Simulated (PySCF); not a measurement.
NMR shielding calculation of C$_{4}$H$_{5}$F

C$_{4}$H$_{5}$F (2-fluoro-1-methylenecyclopropane), computed with GIAO PBE0/pcSseg-1 NMR shielding, non-relativistic, gas phase (PySCF 2.14.0).

The geometry comes from this level: GFN2-xTB. Figures and captions count atoms from 1; the log counts them from 0 in places.

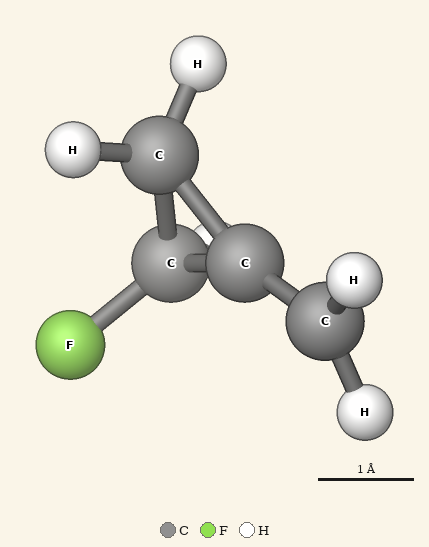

Figure 1. The structure (ball-and-stick view, seen at a tilt). Bond lengths as drawn: C–C 1.31 to 1.51 Å, C–F 1.37 Å and C–H 1.08 Å.

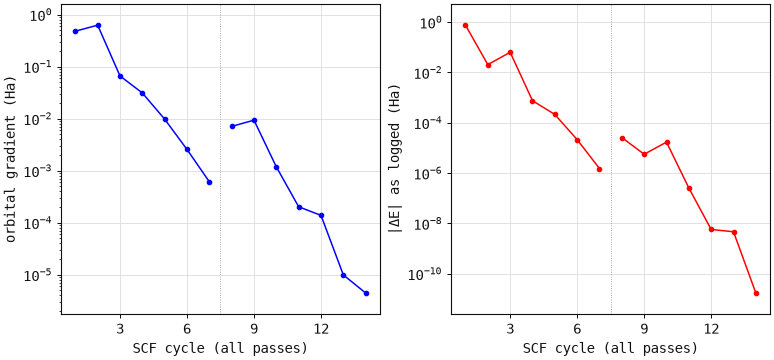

Figure 2. Convergence of the self-consistent field: orbital gradient and size of the energy change against the SCF cycle. The dotted line marks the change from a coarse to the final integration grid. The first 7 cycles use a coarse grid, the final grid takes over at cycle 8, and the field converges after 14 cycles in all.

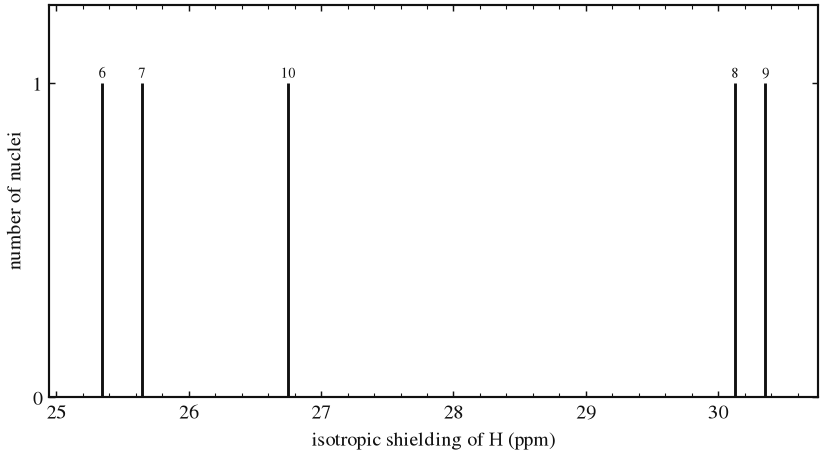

Figure 3. Isotropic shieldings of the hydrogen nuclei in this fixed geometry, labelled by atom number; shielding grows to the right, so chemical shift grows to the left. The least shielded is H6 (25.3 ppm), the most shielded H9 (30.4 ppm).

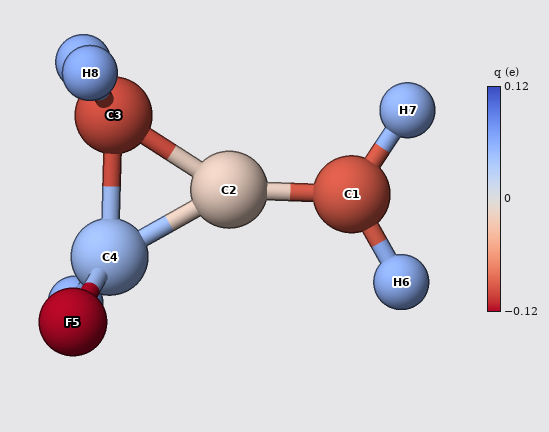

Figure 4. Hirshfeld charges, as the colour of each atom (ball-and-stick view, seen at a tilt; atoms are numbered from 1 in the order of the input). By element: C −0.10 to +0.04, F −0.12 and H +0.05 to +0.06 e.

The input that produced these results follows, with the program's output.

The input
```
{"job": {"kind": "nmr", "xc": "PBE0", "basis": "pcSseg-1"}, "charge": 0, "multiplicity": 1}
C      1.589486    -0.488198     0.301656
C      0.367222    -0.117286     0.021881
C     -0.549631     0.851932    -0.593009
C     -1.071979    -0.347958     0.163463
F     -1.666963    -0.135645     1.378180
H      1.792752    -1.365191     0.894060
H      2.441285     0.071406    -0.049409
H     -0.645356     1.819354    -0.120211
H     -0.672480     0.873876    -1.666261
H     -1.575453    -1.157636    -0.352878
```

The first line tells a small driver script what to run in PySCF; the rest is the geometry in Å.

Run as:
```bash
OMP_NUM_THREADS=1 python <driver script> task.json out
```

The program's output
```
coarse grid: 8536 points
cycle   1  E = -254.8011516856  dE =  7.563e-01  |g| = 4.778e-01  |ddm| = 2.870e+00
cycle   2  E = -254.7807309681  dE =  2.042e-02  |g| = 6.247e-01  |ddm| = 8.212e-01
cycle   3  E = -254.8439748587  dE = -6.324e-02  |g| = 6.613e-02  |ddm| = 4.827e-01
cycle   4  E = -254.8447267425  dE = -7.519e-04  |g| = 3.115e-02  |ddm| = 7.383e-02
cycle   5  E = -254.8449402209  dE = -2.135e-04  |g| = 9.779e-03  |ddm| = 2.987e-02
cycle   6  E = -254.8449615063  dE = -2.129e-05  |g| = 2.561e-03  |ddm| = 8.186e-03
cycle   7  E = -254.8449630210  dE = -1.515e-06  |g| = 6.130e-04  |ddm| = 2.508e-03
final grid: 83296 points
cycle   8  E = -254.8821604218  dE = -2.589e-05  |g| = 7.097e-03  |ddm| = 2.286e-02
cycle   9  E = -254.8821548420  dE =  5.580e-06  |g| = 9.336e-03  |ddm| = 1.267e-02
cycle  10  E = -254.8821718441  dE = -1.700e-05  |g| = 1.185e-03  |ddm| = 7.021e-03
cycle  11  E = -254.8821720997  dE = -2.556e-07  |g| = 2.026e-04  |ddm| = 9.527e-04
cycle  12  E = -254.8821721054  dE = -5.730e-09  |g| = 1.385e-04  |ddm| = 2.480e-04
cycle  13  E = -254.8821721101  dE = -4.636e-09  |g| = 9.949e-06  |ddm| = 1.170e-04
cycle  14  E = -254.8821721101  dE = -1.705e-11  |g| = 4.464e-06  |ddm| = 1.248e-05
converged SCF energy = -254.8821721101

GIAO shielding tensors (ppm)
atom      isotropic    diamagn.    paramagn.     s11        s22        s33       span
  0 C       69.485     255.142    -185.658    -34.568     72.235    170.788    205.356
  1 C       47.752     262.271    -214.519    -47.582     -4.436    195.274    242.856
  2 C      172.280     251.908     -79.628    146.569    158.276    211.997     65.428
  3 C      116.465     242.724    -126.259     58.134     90.557    200.703    142.570
  4 F      399.798     470.834     -71.036    349.087    396.982    453.325    104.237
  5 H       25.344      29.975      -4.631     22.979     23.977     29.077      6.098
  6 H       25.649      29.897      -4.248     23.334     24.232     29.382      6.048
  7 H       30.126      29.561       0.566     25.798     27.101     37.480     11.682
  8 H       30.356      29.738       0.618     25.792     26.365     38.911     13.119
  9 H       26.750      29.274      -2.524     22.285     25.913     32.052      9.767
```

Results in brief

- outcome: converged
- total energy: −254.882172 hartree
- HOMO: −7.94 eV
- LUMO: −0.45 eV
- dipole moment: 1.76 D
- isotropic shielding, C: 47.8 to 172.3 ppm
- isotropic shielding, F: 399.8 ppm
- isotropic shielding, H: 25.3 to 30.4 ppm
- hardware: 1 CPU thread, shared host
- wall time: 8.4 s
- peak memory: 0.51 GiB

Hardware: one thread of Intel Xeon Platinum 8488C. The machine was shared with other jobs.
